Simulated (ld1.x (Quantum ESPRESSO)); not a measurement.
# Zinc: generating and testing a PAW potential

Task: generate the file, and judge it by its errors in other configurations, its logarithmic derivatives, its ghosts and its cutoff.

The numbers are computed with ld1.x (Quantum ESPRESSO) 7.5 (PBE, scalar-relativistic, spin-unpolarised reference atom).

**1. The atom and the settings**

Typed settings, in words:

```json
{
  "element": "zinc (Zn, Z = 30)",
  "type": "PAW",
  "frozen core": "[Ar]",
  "valence charge": "12",
  "reference configuration": "3d10 4s1 4p1",
  "partial waves": "4s (bound): rcut 2.15, rcutus 2.35 bohr; 4s channel at 1 Ry: rcut 2.15, rcutus 2.35 bohr; 4p (bound): rcut 2.00, rcutus 2.70 bohr; 4p channel at 2.75 Ry: rcut 2.00, rcutus 2.70 bohr; 3d (bound): rcut 1.35, rcutus 1.50 bohr; 3d channel at -0.5 Ry: rcut 1.35, rcutus 1.50 bohr; 4f channel at 0.35 Ry: rcut 2.50, rcutus 3.05 bohr; 4f channel at 1.2 Ry: rcut 2.50, rcutus 3.05 bohr",
  "local potential": "all-electron potential smoothed inside 1.85 bohr (lloc = -1)",
  "core correction": "Bessel-smoothed model core inside 1.25 bohr",
  "augmentation charge": "BESSEL, radius 1.25 bohr"
}
```

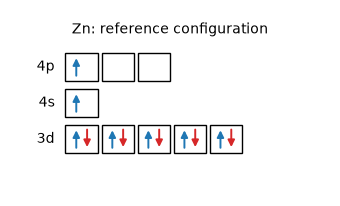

The outer shells as boxes. The arrows follow Hund's rule for the drawing; the calculation itself is spin-unpolarised.

The nodes and maxima of the atom's own shells, from an earlier all-electron run, set the scale for the radii.

All-electron outer shells of the reference configuration (PBE, scalar-relativistic, ld1.x):

```
shell  level (eV)  outermost node (bohr)  outermost maximum (bohr)
   3s     -131.48                   0.28                      0.59
   3p      -85.65                   0.25                      0.59
   3d      -12.34                      –                      0.57
   4s       -7.40                   0.85                      2.04
   4p       -2.10                   0.92                      2.89
```

**2. Generating the potential**

File Zn.in:

```
 &input
   title='Zn', zed=30., rel=1, dft='PBE', iswitch=3,
   config='[Ar] 3d10 4s1 4p1 4f-2',
   nld=4, rlderiv=3.30, eminld=-3.0, emaxld=5.0, deld=0.02
 /
 &inputp
   pseudotype=3, lpaw=.true., tm=.true., lloc=-1, rcloc=1.85,
   nlcc=.true., new_core_ps=.true., rcore=1.25,
   which_augfun='BESSEL', rmatch_augfun=1.25,
   file_pseudopw='Zn.UPF', file_wfcaegen='ae.wfc', file_wfcncgen='nc.wfc', file_beta='beta', file_chi='chi', file_wfcusgen='us.wfc'
 /
8
4S  1  0   1.00   0.00  2.15  2.35  0.0
4S  1  0   0.00   1.00  2.15  2.35  0.0
4P  2  1   1.00   0.00  2.00  2.70  0.0
4P  2  1   0.00   2.75  2.00  2.70  0.0
3D  3  2  10.00   0.00  1.35  1.50  0.0
3D  3  2   0.00  -0.50  1.35  1.50  0.0
4F  4  3  -2.00   0.35  2.50  3.05  0.0
4F  4  3  -2.00   1.20  2.50  3.05  0.0
 &test
   configts(1)='3d10 4s1 4p1'
 /
```

The run is started by

```bash
$ ld1.x < Zn.in > Zn.out
```

The output, Zn.out (without the banner and most projector matrices):

```text
     Program LD1 v.7.5
     --------------------------- All-electron run ----------------------------

     Zn
     scalar relativistic calculation

     atomic number is 30.00
     dft =PBE   lsd =0 sic =0 latt =0  beta=0.20 tr2=1.0E-14
     Exchange-correlation= PBE
                           (   1   4   3   4   0   0   0)
     mesh =1201 r(mesh) =  99.36527 a.u. xmin = -7.00 dx = 0.01250
     1 Ry =  13.60569312 eV, c = 137.03599908

     n l     nl                  e(Ry)          e(Ha)          e(eV)
     1 0     1S 1( 2.00)      -700.2944      -350.1472     -9527.9901
     2 0     2S 1( 2.00)       -85.2926       -42.6463     -1160.4646
     2 1     2P 1( 6.00)       -73.9520       -36.9760     -1006.1685
     3 0     3S 1( 2.00)        -9.6634        -4.8317      -131.4777
     3 1     3P 1( 6.00)        -6.2955        -3.1477       -85.6544
     3 2     3D 1(10.00)        -0.9073        -0.4536       -12.3440
     4 0     4S 1( 1.00)        -0.5440        -0.2720        -7.4013
     4 1     4P 1( 1.00)        -0.1544        -0.0772        -2.1007

     final scf error:  4.3E-15 reached in  40 iterations

     Etot =   -3591.667036 Ry,   -1795.833518 Ha,  -48867.119490 eV

     Ekin =    3648.853010 Ry,    1824.426505 Ha,   49645.174311 eV
     Encl =   -8650.366116 Ry,   -4325.183058 Ha, -117694.226779 eV
     Eh   =    1552.736705 Ry,     776.368352 Ha,   21126.059107 eV
     Exc  =    -142.890635 Ry,     -71.445317 Ha,   -1944.126128 eV

     normalization and overlap integrals

     s(1S/1S) =  1.000000  <r> =   0.0503  <r2> =    0.0034  r(max) =   0.0329
     s(2S/2S) =  1.000000  <r> =   0.2262  <r2> =    0.0604  r(max) =   0.1894
     s(2P/2P) =  1.000000  <r> =   0.1983  <r2> =    0.0482  r(max) =   0.1513
     s(3S/3S) =  1.000000  <r> =   0.6812  <r2> =    0.5363  r(max) =   0.5908
     s(3P/3P) =  1.000000  <r> =   0.7134  <r2> =    0.6017  r(max) =   0.5908
     s(3D/3D) =  1.000000  <r> =   0.9032  <r2> =    1.1017  r(max) =   0.5691
     s(4S/4S) =  1.000000  <r> =   2.5632  <r2> =    7.6867  r(max) =   2.0366
     s(4P/4P) =  1.000000  <r> =   3.9054  <r2> =   18.5377  r(max) =   2.8901

     ------------------------ End of All-electron run ------------------------

     --------------------- Generating PAW atomic setup --------------------

      Generating local potential from pseudized AE potential:
      Matching radius rcloc =   1.8500

      Local pseudo, rcloc= 1.866 Estimated cut-off energy=     7.01 Ry

      Computing core charge for nlcc:

       r > 1.25 : true rho core
      Core charge pseudized with two Bessel functions
      Integrated core pseudo-charge :   6.27
      Wfc-us  4S rcutus= 2.337  Estimated cut-off energy=     8.44 Ry
      Wfc-us  4S rcutus= 2.337  Estimated cut-off energy=    12.71 Ry
      Wfc-us  4P rcutus= 2.715  Estimated cut-off energy=    10.08 Ry
      Wfc-us  4P rcutus= 2.715  Estimated cut-off energy=    20.61 Ry
      Wfc-us  3D rcutus= 1.490  Estimated cut-off energy=    52.85 Ry
      Wfc-us  3D rcutus= 1.490  Estimated cut-off energy=    59.22 Ry
      Wfc-us  4F rcutus= 3.077  Estimated cut-off energy=    14.77 Ry
      Wfc-us  4F rcutus= 3.077  Estimated cut-off energy=    15.50 Ry

     Required augmentation: BESSEL   radius:    1.250000
     Suggested rho cutoff for augmentation:  98.81 Ry

     Estimated PAW energy = -243.397530 Ryd

     The PAW screened D coefficients
     1.13047     1.10673     0.00000     0.00000     0.00000     0.00000
     0.00000     0.00000
     1.10673     1.10309     0.00000     0.00000     0.00000     0.00000
     0.00000     0.00000
     0.00000     0.00000     0.15971     0.26517     0.00000     0.00000
     0.00000     0.00000
     0.00000     0.00000     0.26517     0.48350     0.00000     0.00000
     0.00000     0.00000
     0.00000     0.00000     0.00000     0.00000    -2.62430    -1.37565
     0.00000     0.00000
     0.00000     0.00000     0.00000     0.00000    -1.37565    -0.71898
     0.00000     0.00000
     0.00000     0.00000     0.00000     0.00000     0.00000     0.00000
    -0.00219    -0.00352
     0.00000     0.00000     0.00000     0.00000     0.00000     0.00000
    -0.00352    -0.00288

     The PAW descreened D coefficients (US)
    -0.72762    -0.67762     0.00000     0.00000     0.00000     0.00000
     0.00000     0.00000
    -0.67762    -0.63313     0.00000     0.00000     0.00000     0.00000
     0.00000     0.00000
     0.00000     0.00000    -0.31189    -0.47740     0.00000     0.00000
     0.00000     0.00000
     0.00000     0.00000    -0.47740    -0.87258     0.00000     0.00000
     0.00000     0.00000
     0.00000     0.00000     0.00000     0.00000     0.02653     0.10313
     0.00000     0.00000
     0.00000     0.00000     0.00000     0.00000     0.10313     0.10641
     0.00000     0.00000
     0.00000     0.00000     0.00000     0.00000     0.00000     0.00000
    -0.04641    -0.03452
     0.00000     0.00000     0.00000     0.00000     0.00000     0.00000
    -0.03452    -0.01255

     ------------------- End of pseudopotential generation -------------------

     [... the all-electron block is printed once more ...]


     Computing logarithmic derivative in   3.29555
     Computing logarithmic derivative in   3.29555
     Computing the partial wave expansion
     R is outside the sphere for l=    0 j= 0.00
     R is outside the sphere for l=    0 j= 0.00
     R is outside the sphere for l=    1 j= 0.00
     R is outside the sphere for l=    1 j= 0.00
     R is outside the sphere for l=    2 j= 0.00
     R is outside the sphere for l=    2 j= 0.00
     R is outside the sphere for l=    3 j= 0.00
     R is outside the sphere for l=    3 j= 0.00

     ---------------------- Testing the pseudopotential ----------------------

     Zn
     scalar relativistic calculation

     atomic number is 30.00   valence charge is 12.00
     dft = SLA  PW   PBX  PBC   lsd =0 sic =0 latt =0  beta=0.20 tr2=1.0E-14
     mesh =1201 r(mesh) =  99.36527 xmin = -7.00 dx = 0.01250

     n l     nl             e AE (Ry)        e PS (Ry)    De AE-PS (Ry)
     3 2     3D   1(10.00)       -0.90727       -0.90727        0.00000
     1 0     4S   1( 1.00)       -0.54398       -0.54399        0.00000
     2 1     4P   1( 1.00)       -0.15440       -0.15440        0.00000

     eps = 5.3E-17  iter =  4

     Etot =   -3591.667036 Ry,   -1795.833518 Ha,  -48867.119490 eV
     Etotps =  -243.397517 Ry,    -121.698758 Ha,   -3311.591922 eV

     Ekin =     226.279022 Ry,     113.139511 Ha,    3078.682936 eV
     Encl =    -447.891959 Ry,    -223.945980 Ha,   -6093.880551 eV
     Ehrt =     121.106044 Ry,      60.553022 Ha,    1647.731673 eV
     Ecxc =    -142.890624 Ry,     -71.445312 Ha,   -1944.125979 eV
     (Ecc =     -10.943977 Ry,      -5.471988 Ha,    -148.900391 eV)

     ---------------------- End of pseudopotential test ----------------------
```

Run time: 2.2 s. Hardware: 1 thread of Neoverse-V1, shared host. (Generation and the later configuration tests together.)

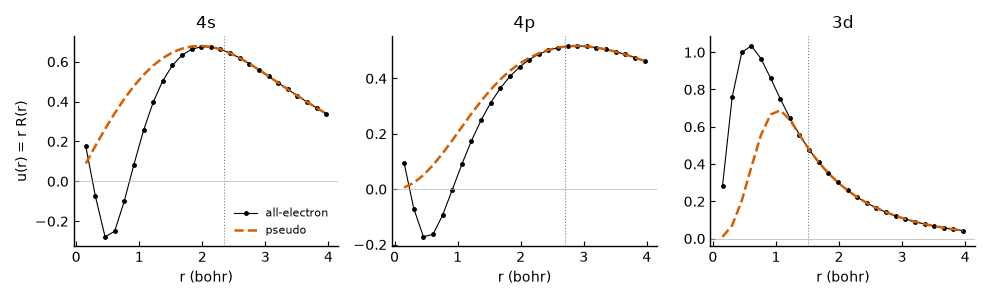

Bound waves of the atom and their pseudo partners (4s, 4p, 3d), with the matching radii dotted. The curves join 26 sampled radii, too few to resolve the innermost nodes.

[end of part 1 of 2]
